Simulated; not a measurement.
# CH₇Ga: molecular dynamics (part 1 of 3)

- system: CH₇Ga
- method: RKS PBE-D4/def2-mTZVP

It belongs to a series of runs on one base structure; here: dynamics from the highest image of the converged band.

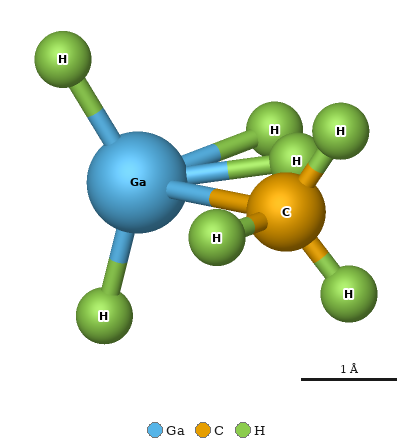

Fig. 1: The structure as given in the input (ball-and-stick view, seen at a tilt). Sticks mark near contacts.

## The input
```yaml
crystal:
  periodic: [false, false, false]
  atoms:
    - { symbol: Ga, position_ang: [-0.044661, -0.268501, 0.029444] }
    - { symbol: C, position_ang: [-0.02118, -0.045242, 2.240526] }
    - { symbol: H, position_ang: [-0.984052, -0.1728, 2.751455] }
    - { symbol: H, position_ang: [0.782089, -0.496687, 2.839583] }
    - { symbol: H, position_ang: [0.190719, 1.034309, 2.20112] }
    - { symbol: H, position_ang: [1.418921, -0.100167, -0.482042] }
    - { symbol: H, position_ang: [-1.463287, 0.154869, -0.45931] }
    - { symbol: H, position_ang: [-0.184608, -1.969441, 0.524209] }
    - { symbol: H, position_ang: [-0.124244, -1.295441, 1.379516] }
basis:
  gaussian: { orbitals: def2-mTZVP }
hamiltonian:
  xc: pbe
  dispersion: d4
md:
  timestep: 0.5
  n_steps: 200
  ensemble: nve
  temperature: 100.0
  initial_velocities: maxwell_boltzmann
  seed: 7376
```

Machine: 1 thread of Arm Neoverse V2, 24 GiB of memory available, shared host.

Launch command:
```bash
dft run input.yaml --threads 1 --pin off --max-ram 2048MiB --backend cpu --events-out ev --progress --plain --runs-dir out
```

## Log
```
Engine: dft, aarch64-unknown-linux-gnu
Functional definition: PBE
  parameter kappa = 0.804
  parameter beta = 0.06672455060314922
  exchange = pbe_x(kappa = kappa, mu = beta*pi^2/3)
  correlation = pbe_c(beta = beta)
867 factors; their error is unknown
mean field evaluation 1: about -53507.0366 eV, gradient 7.1e1 eV
mean field evaluation 2: about -53486.5024 eV, gradient 1.1e2 eV
mean field evaluation 4: about -53516.9478 eV, gradient 4.0e0 eV
mean field evaluation 8: about -53517.0186 eV, gradient 2.6e-1 eV
mean field evaluation 16: about -53516.9784 eV, gradient 1.5e-4 eV
mean field -53516.97837884 eV, -1966.7126803115 hartree, gradient 6.9e-5 eV, S^2 0.000000; 0 other end points of the search recorded, 0 dependent functions left out
the calculation of the forces begins
reference -53516.97842070 eV, -1966.7126818498 hartree; 22, 22 occupied and 54, 54 virtual orbitals, 867 factors
md step     0: t =     0.00 fs  T =   100.0 K  F+E_penalty+E_count = -53517.10847458 eV  E_kin = 0.090482 eV  conserved = -53517.01799258 eV  (27 SCF iters)
these checks for a lower state are left out or cut short: starts, cluster_reference, orbital_swaps, neighbouring_geometries, increment
867 factors; their error is unknown
mean field -53516.97611719 eV, -1966.7125971974 hartree, gradient 2.1e-5 eV, S^2 0.000000; 0 other end points of the search recorded, 0 dependent functions left out
the calculation of the forces begins
reference -53516.97615905 eV, -1966.7125987359 hartree; 22, 22 occupied and 54, 54 virtual orbitals, 867 factors
md step     1: t =     0.50 fs  T =    97.6 K  F+E_penalty+E_count = -53517.10628952 eV  E_kin = 0.088323 eV  conserved = -53517.01796613 eV  (28 SCF iters)
[... from here on the SCF iterations and repeated set-up lines of each step are left out, up to the last step ...]
md step     2: t =     1.00 fs  T =    91.0 K  F+E_penalty+E_count = -53517.10020632 eV  E_kin = 0.082324 eV  conserved = -53517.01788243 eV  (29 SCF iters)
md step     3: t =     1.50 fs  T =    81.6 K  F+E_penalty+E_count = -53517.09155493 eV  E_kin = 0.073792 eV  conserved = -53517.01776263 eV  (29 SCF iters)
md step     4: t =     2.00 fs  T =    71.4 K  F+E_penalty+E_count = -53517.08222101 eV  E_kin = 0.064580 eV  conserved = -53517.01764070 eV  (30 SCF iters)
md step     5: t =     2.50 fs  T =    62.5 K  F+E_penalty+E_count = -53517.07411745 eV  E_kin = 0.056566 eV  conserved = -53517.01755154 eV  (30 SCF iters)
md step     6: t =     3.00 fs  T =    56.5 K  F+E_penalty+E_count = -53517.06864577 eV  E_kin = 0.051129 eV  conserved = -53517.01751709 eV  (30 SCF iters)
md step     7: t =     3.50 fs  T =    54.0 K  F+E_penalty+E_count = -53517.06635689 eV  E_kin = 0.048819 eV  conserved = -53517.01753807 eV  (29 SCF iters)
md step     8: t =     4.00 fs  T =    54.5 K  F+E_penalty+E_count = -53517.06693631 eV  E_kin = 0.049341 eV  conserved = -53517.01759573 eV  (30 SCF iters)
md step     9: t =     4.50 fs  T =    57.3 K  F+E_penalty+E_count = -53517.06948839 eV  E_kin = 0.051826 eV  conserved = -53517.01766208 eV  (30 SCF iters)
md step    10: t =     5.00 fs  T =    61.1 K  F+E_penalty+E_count = -53517.07296800 eV  E_kin = 0.055256 eV  conserved = -53517.01771194 eV  (28 SCF iters)
md step    11: t =     5.50 fs  T =    65.0 K  F+E_penalty+E_count = -53517.07657569 eV  E_kin = 0.058845 eV  conserved = -53517.01773095 eV  (28 SCF iters)
md step    12: t =     6.00 fs  T =    68.8 K  F+E_penalty+E_count = -53517.07999075 eV  E_kin = 0.062273 eV  conserved = -53517.01771725 eV  (28 SCF iters)
md step    13: t =     6.50 fs  T =    72.6 K  F+E_penalty+E_count = -53517.08340951 eV  E_kin = 0.065731 eV  conserved = -53517.01767887 eV  (29 SCF iters)
md step    14: t =     7.00 fs  T =    77.1 K  F+E_penalty+E_count = -53517.08742641 eV  E_kin = 0.069797 eV  conserved = -53517.01762900 eV  (29 SCF iters)
md step    15: t =     7.50 fs  T =    83.2 K  F+E_penalty+E_count = -53517.09282846 eV  E_kin = 0.075247 eV  conserved = -53517.01758191 eV  (28 SCF iters)
md step    16: t =     8.00 fs  T =    91.5 K  F+E_penalty+E_count = -53517.10037131 eV  E_kin = 0.082822 eV  conserved = -53517.01754942 eV  (28 SCF iters)
md step    17: t =     8.50 fs  T =   102.8 K  F+E_penalty+E_count = -53517.11059162 eV  E_kin = 0.093053 eV  conserved = -53517.01753903 eV  (28 SCF iters)
md step    18: t =     9.00 fs  T =   117.3 K  F+E_penalty+E_count = -53517.12369043 eV  E_kin = 0.106137 eV  conserved = -53517.01755301 eV  (28 SCF iters)
md step    19: t =     9.50 fs  T =   134.7 K  F+E_penalty+E_count = -53517.13950559 eV  E_kin = 0.121918 eV  conserved = -53517.01758792 eV  (28 SCF iters)
md step    20: t =    10.00 fs  T =   154.7 K  F+E_penalty+E_count = -53517.15757948 eV  E_kin = 0.139945 eV  conserved = -53517.01763440 eV  (28 SCF iters)
md step    21: t =    10.50 fs  T =   176.4 K  F+E_penalty+E_count = -53517.17732086 eV  E_kin = 0.159643 eV  conserved = -53517.01767765 eV  (28 SCF iters)
md step    22: t =    11.00 fs  T =   199.5 K  F+E_penalty+E_count = -53517.19824494 eV  E_kin = 0.180545 eV  conserved = -53517.01770006 eV  (28 SCF iters)
md step    23: t =    11.50 fs  T =   223.9 K  F+E_penalty+E_count = -53517.22024602 eV  E_kin = 0.202560 eV  conserved = -53517.01768629 eV  (28 SCF iters)
md step    24: t =    12.00 fs  T =   250.0 K  F+E_penalty+E_count = -53517.24382213 eV  E_kin = 0.226192 eV  conserved = -53517.01762986 eV  (28 SCF iters)
md step    25: t =    12.50 fs  T =   279.2 K  F+E_penalty+E_count = -53517.27014852 eV  E_kin = 0.252609 eV  conserved = -53517.01753963 eV  (28 SCF iters)
md step    26: t =    13.00 fs  T =   313.3 K  F+E_penalty+E_count = -53517.30090421 eV  E_kin = 0.283461 eV  conserved = -53517.01744301 eV  (28 SCF iters)
md step    27: t =    13.50 fs  T =   354.1 K  F+E_penalty+E_count = -53517.33781070 eV  E_kin = 0.320429 eV  conserved = -53517.01738209 eV  (27 SCF iters)
md step    28: t =    14.00 fs  T =   402.9 K  F+E_penalty+E_count = -53517.38196073 eV  E_kin = 0.364562 eV  conserved = -53517.01739895 eV  (27 SCF iters, 3 dispersion substeps)
md step    29: t =    14.50 fs  T =   459.4 K  F+E_penalty+E_count = -53517.43317121 eV  E_kin = 0.415658 eV  conserved = -53517.01751355 eV  (27 SCF iters, 3 dispersion substeps)
md step    30: t =    15.00 fs  T =   521.6 K  F+E_penalty+E_count = -53517.48968990 eV  E_kin = 0.471982 eV  conserved = -53517.01770788 eV  (27 SCF iters, 3 dispersion substeps)
md step    31: t =    15.50 fs  T =   586.4 K  F+E_penalty+E_count = -53517.54849681 eV  E_kin = 0.530570 eV  conserved = -53517.01792672 eV  (29 SCF iters, 3 dispersion substeps)
md step    32: t =    16.00 fs  T =   649.9 K  F+E_penalty+E_count = -53517.60616360 eV  E_kin = 0.588062 eV  conserved = -53517.01810208 eV  (28 SCF iters, 3 dispersion substeps)
md step    33: t =    16.50 fs  T =   709.2 K  F+E_penalty+E_count = -53517.65991230 eV  E_kin = 0.641729 eV  conserved = -53517.01818351 eV  (28 SCF iters, 3 dispersion substeps)
md step    34: t =    17.00 fs  T =   762.9 K  F+E_penalty+E_count = -53517.70840842 eV  E_kin = 0.690250 eV  conserved = -53517.01815812 eV  (28 SCF iters, 3 dispersion substeps)
md step    35: t =    17.50 fs  T =   811.1 K  F+E_penalty+E_count = -53517.75197949 eV  E_kin = 0.733929 eV  conserved = -53517.01805065 eV  (28 SCF iters, 3 dispersion substeps)
md step    36: t =    18.00 fs  T =   855.8 K  F+E_penalty+E_count = -53517.79224099 eV  E_kin = 0.774331 eV  conserved = -53517.01790965 eV  (27 SCF iters, 3 dispersion substeps)
md step    37: t =    18.50 fs  T =   899.1 K  F+E_penalty+E_count = -53517.83134059 eV  E_kin = 0.813551 eV  conserved = -53517.01778938 eV  (27 SCF iters, 3 dispersion substeps)
md step    38: t =    19.00 fs  T =   943.1 K  F+E_penalty+E_count = -53517.87111371 eV  E_kin = 0.853380 eV  conserved = -53517.01773383 eV  (27 SCF iters, 3 dispersion substeps)
md step    39: t =    19.50 fs  T =   988.7 K  F+E_penalty+E_count = -53517.91240276 eV  E_kin = 0.894638 eV  conserved = -53517.01776518 eV  (45 SCF iters, 3 dispersion substeps)
md step    40: t =    20.00 fs  T =  1035.4 K  F+E_penalty+E_count = -53517.95471708 eV  E_kin = 0.936842 eV  conserved = -53517.01787549 eV  (28 SCF iters, 3 dispersion substeps)
md step    41: t =    20.50 fs  T =  1081.3 K  F+E_penalty+E_count = -53517.99636390 eV  E_kin = 0.978341 eV  conserved = -53517.01802301 eV  (28 SCF iters, 3 dispersion substeps)
md step    42: t =    21.00 fs  T =  1123.9 K  F+E_penalty+E_count = -53518.03509582 eV  E_kin = 1.016952 eV  conserved = -53517.01814389 eV  (28 SCF iters, 3 dispersion substeps)
md step    43: t =    21.50 fs  T =  1161.5 K  F+E_penalty+E_count = -53518.06908725 eV  E_kin = 1.050905 eV  conserved = -53517.01818262 eV  (29 SCF iters, 3 dispersion substeps)
md step    44: t =    22.00 fs  T =  1193.2 K  F+E_penalty+E_count = -53518.09775539 eV  E_kin = 1.079623 eV  conserved = -53517.01813196 eV  (28 SCF iters, 3 dispersion substeps)
md step    45: t =    22.50 fs  T =  1219.9 K  F+E_penalty+E_count = -53518.12183886 eV  E_kin = 1.103791 eV  conserved = -53517.01804747 eV  (28 SCF iters, 3 dispersion substeps)
md step    46: t =    23.00 fs  T =  1242.8 K  F+E_penalty+E_count = -53518.14255688 eV  E_kin = 1.124550 eV  conserved = -53517.01800691 eV  (29 SCF iters, 3 dispersion substeps)
md step    47: t =    23.50 fs  T =  1262.6 K  F+E_penalty+E_count = -53518.16046745 eV  E_kin = 1.142427 eV  conserved = -53517.01804075 eV  (29 SCF iters, 3 dispersion substeps)
md step    48: t =    24.00 fs  T =  1278.6 K  F+E_penalty+E_count = -53518.17502543 eV  E_kin = 1.156918 eV  conserved = -53517.01810712 eV  (29 SCF iters, 3 dispersion substeps)
md step    49: t =    24.50 fs  T =  1289.8 K  F+E_penalty+E_count = -53518.18519844 eV  E_kin = 1.167060 eV  conserved = -53517.01813879 eV  (28 SCF iters, 3 dispersion substeps)
md step    50: t =    25.00 fs  T =  1295.7 K  F+E_penalty+E_count = -53518.19047218 eV  E_kin = 1.172368 eV  conserved = -53517.01810464 eV  (28 SCF iters, 3 dispersion substeps)
md step    51: t =    25.50 fs  T =  1296.7 K  F+E_penalty+E_count = -53518.19134253 eV  E_kin = 1.173317 eV  conserved = -53517.01802513 eV  (28 SCF iters, 3 dispersion substeps)
md step    52: t =    26.00 fs  T =  1294.3 K  F+E_penalty+E_count = -53518.18903301 eV  E_kin = 1.171089 eV  conserved = -53517.01794410 eV  (29 SCF iters, 3 dispersion substeps)
md step    53: t =    26.50 fs  T =  1289.7 K  F+E_penalty+E_count = -53518.18482521 eV  E_kin = 1.166928 eV  conserved = -53517.01789688 eV  (28 SCF iters, 3 dispersion substeps)
md step    54: t =    27.00 fs  T =  1283.8 K  F+E_penalty+E_count = -53518.17949265 eV  E_kin = 1.161595 eV  conserved = -53517.01789763 eV  (29 SCF iters, 3 dispersion substeps)
md step    55: t =    27.50 fs  T =  1276.6 K  F+E_penalty+E_count = -53518.17306648 eV  E_kin = 1.155127 eV  conserved = -53517.01793921 eV  (29 SCF iters, 3 dispersion substeps)
md step    56: t =    28.00 fs  T =  1267.6 K  F+E_penalty+E_count = -53518.16493994 eV  E_kin = 1.146944 eV  conserved = -53517.01799593 eV  (28 SCF iters, 3 dispersion substeps)
md step    57: t =    28.50 fs  T =  1255.8 K  F+E_penalty+E_count = -53518.15427684 eV  E_kin = 1.136251 eV  conserved = -53517.01802538 eV  (28 SCF iters, 3 dispersion substeps)
md step    58: t =    29.00 fs  T =  1240.8 K  F+E_penalty+E_count = -53518.14068194 eV  E_kin = 1.122701 eV  conserved = -53517.01798138 eV  (28 SCF iters, 3 dispersion substeps)
md step    59: t =    29.50 fs  T =  1223.5 K  F+E_penalty+E_count = -53518.12490662 eV  E_kin = 1.107061 eV  conserved = -53517.01784594 eV  (28 SCF iters, 3 dispersion substeps)
md step    60: t =    30.00 fs  T =  1206.2 K  F+E_penalty+E_count = -53518.10908217 eV  E_kin = 1.091417 eV  conserved = -53517.01766536 eV  (28 SCF iters, 3 dispersion substeps)
md step    61: t =    30.50 fs  T =  1191.9 K  F+E_penalty+E_count = -53518.09597208 eV  E_kin = 1.078427 eV  conserved = -53517.01754538 eV  (29 SCF iters, 3 dispersion substeps)
md step    62: t =    31.00 fs  T =  1182.3 K  F+E_penalty+E_count = -53518.08736900 eV  E_kin = 1.069788 eV  conserved = -53517.01758093 eV  (30 SCF iters, 3 dispersion substeps)
md step    63: t =    31.50 fs  T =  1176.9 K  F+E_penalty+E_count = -53518.08269899 eV  E_kin = 1.064928 eV  conserved = -53517.01777119 eV  (29 SCF iters, 3 dispersion substeps)
md step    64: t =    32.00 fs  T =  1172.7 K  F+E_penalty+E_count = -53518.07905174 eV  E_kin = 1.061039 eV  conserved = -53517.01801291 eV  (29 SCF iters, 3 dispersion substeps)
md step    65: t =    32.50 fs  T =  1165.5 K  F+E_penalty+E_count = -53518.07272590 eV  E_kin = 1.054544 eV  conserved = -53517.01818164 eV  (29 SCF iters, 3 dispersion substeps)
md step    66: t =    33.00 fs  T =  1152.6 K  F+E_penalty+E_count = -53518.06112034 eV  E_kin = 1.042908 eV  conserved = -53517.01821283 eV  (29 SCF iters, 3 dispersion substeps)
md step    67: t =    33.50 fs  T =  1133.5 K  F+E_penalty+E_count = -53518.04375362 eV  E_kin = 1.025634 eV  conserved = -53517.01811955 eV  (28 SCF iters, 3 dispersion substeps)
md step    68: t =    34.00 fs  T =  1109.8 K  F+E_penalty+E_count = -53518.02209679 eV  E_kin = 1.004136 eV  conserved = -53517.01796118 eV  (29 SCF iters, 3 dispersion substeps)
md step    69: t =    34.50 fs  T =  1084.0 K  F+E_penalty+E_count = -53517.99865389 eV  E_kin = 0.980847 eV  conserved = -53517.01780730 eV  (28 SCF iters, 3 dispersion substeps)
md step    70: t =    35.00 fs  T =  1058.9 K  F+E_penalty+E_count = -53517.97585814 eV  E_kin = 0.958143 eV  conserved = -53517.01771471 eV  (28 SCF iters, 3 dispersion substeps)
md step    71: t =    35.50 fs  T =  1036.1 K  F+E_penalty+E_count = -53517.95517173 eV  E_kin = 0.937460 eV  conserved = -53517.01771191 eV  (44 SCF iters, 3 dispersion substeps)
md step    72: t =    36.00 fs  T =  1015.5 K  F+E_penalty+E_count = -53517.93664574 eV  E_kin = 0.918860 eV  conserved = -53517.01778557 eV  (29 SCF iters, 3 dispersion substeps)
md step    73: t =    36.50 fs  T =   996.1 K  F+E_penalty+E_count = -53517.91914683 eV  E_kin = 0.901269 eV  conserved = -53517.01787762 eV  (29 SCF iters, 3 dispersion substeps)
md step    74: t =    37.00 fs  T =   976.3 K  F+E_penalty+E_count = -53517.90126939 eV  E_kin = 0.883359 eV  conserved = -53517.01791037 eV  (30 SCF iters, 3 dispersion substeps)
md step    75: t =    37.50 fs  T =   955.6 K  F+E_penalty+E_count = -53517.88251759 eV  E_kin = 0.864678 eV  conserved = -53517.01783975 eV  (30 SCF iters, 3 dispersion substeps)
md step    76: t =    38.00 fs  T =   935.3 K  F+E_penalty+E_count = -53517.86394592 eV  E_kin = 0.846245 eV  conserved = -53517.01770112 eV  (28 SCF iters, 3 dispersion substeps)
md step    77: t =    38.50 fs  T =   917.3 K  F+E_penalty+E_count = -53517.84761204 eV  E_kin = 0.830020 eV  conserved = -53517.01759232 eV  (29 SCF iters, 3 dispersion substeps)
md step    78: t =    39.00 fs  T =   903.5 K  F+E_penalty+E_count = -53517.83513596 eV  E_kin = 0.817548 eV  conserved = -53517.01758809 eV  (29 SCF iters, 3 dispersion substeps)
md step    79: t =    39.50 fs  T =   894.0 K  F+E_penalty+E_count = -53517.82661235 eV  E_kin = 0.808943 eV  conserved = -53517.01766958 eV  (29 SCF iters, 3 dispersion substeps)
md step    80: t =    40.00 fs  T =   887.6 K  F+E_penalty+E_count = -53517.82087732 eV  E_kin = 0.803128 eV  conserved = -53517.01774980 eV  (29 SCF iters, 3 dispersion substeps)
md step    81: t =    40.50 fs  T =   883.1 K  F+E_penalty+E_count = -53517.81677760 eV  E_kin = 0.799019 eV  conserved = -53517.01775875 eV  (29 SCF iters, 3 dispersion substeps)
md step    82: t =    41.00 fs  T =   880.3 K  F+E_penalty+E_count = -53517.81421212 eV  E_kin = 0.796516 eV  conserved = -53517.01769631 eV  (29 SCF iters, 3 dispersion substeps)
md step    83: t =    41.50 fs  T =   880.3 K  F+E_penalty+E_count = -53517.81415699 eV  E_kin = 0.796541 eV  conserved = -53517.01761603 eV  (30 SCF iters, 3 dispersion substeps)
md step    84: t =    42.00 fs  T =   884.5 K  F+E_penalty+E_count = -53517.81785996 eV  E_kin = 0.800279 eV  conserved = -53517.01758050 eV  (29 SCF iters, 3 dispersion substeps)
md step    85: t =    42.50 fs  T =   893.3 K  F+E_penalty+E_count = -53517.82586677 eV  E_kin = 0.808239 eV  conserved = -53517.01762760 eV  (29 SCF iters, 3 dispersion substeps)
md step    86: t =    43.00 fs  T =   905.9 K  F+E_penalty+E_count = -53517.83742103 eV  E_kin = 0.819664 eV  conserved = -53517.01775692 eV  (29 SCF iters, 3 dispersion substeps)
md step    87: t =    43.50 fs  T =   920.1 K  F+E_penalty+E_count = -53517.85047022 eV  E_kin = 0.832541 eV  conserved = -53517.01792919 eV  (30 SCF iters, 3 dispersion substeps)
md step    88: t =    44.00 fs  T =   933.0 K  F+E_penalty+E_count = -53517.86229223 eV  E_kin = 0.844218 eV  conserved = -53517.01807435 eV  (29 SCF iters, 3 dispersion substeps)
md step    89: t =    44.50 fs  T =   942.2 K  F+E_penalty+E_count = -53517.87060436 eV  E_kin = 0.852491 eV  conserved = -53517.01811370 eV  (29 SCF iters, 3 dispersion substeps)
md step    90: t =    45.00 fs  T =   946.9 K  F+E_penalty+E_count = -53517.87478448 eV  E_kin = 0.856783 eV  conserved = -53517.01800138 eV  (29 SCF iters, 3 dispersion substeps)
```

Run time: the PBE-D4/def2-mTZVP dynamics run behind this (9 atoms in its input) needed 5.5 min of wall time on one thread of Arm Neoverse V2. The machine was shared with other jobs. The program was a development build.
